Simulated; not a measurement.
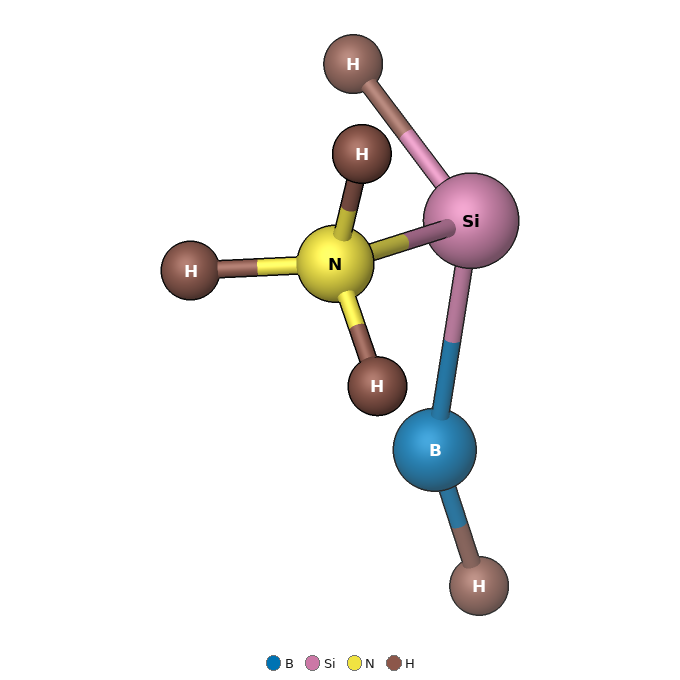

Charge +1, singlet. The computed structure is the end point of a PBE0-D4/def2-TZVP optimisation. No frequency run is at hand to confirm it as a minimum. Properties computed with RKS PBE0-D4/def2-TZVPP.

Predict the main results.

The species is BH₅NSi⁺.
- HOMO energy (Kohn–Sham orbital): −11.38 eV
- LUMO energy (Kohn–Sham orbital): −8.19 eV
- HOMO–LUMO gap: 3.19 eV
- dispersion correction: −9.5 kJ/mol

Timing: the PBE0-D4/def2-TZVPP run behind this (8 atoms in its input) took 2 s (wall time) on 2 threads of Arm Neoverse V1. The host was shared, so the time is rough. The program was a development build.
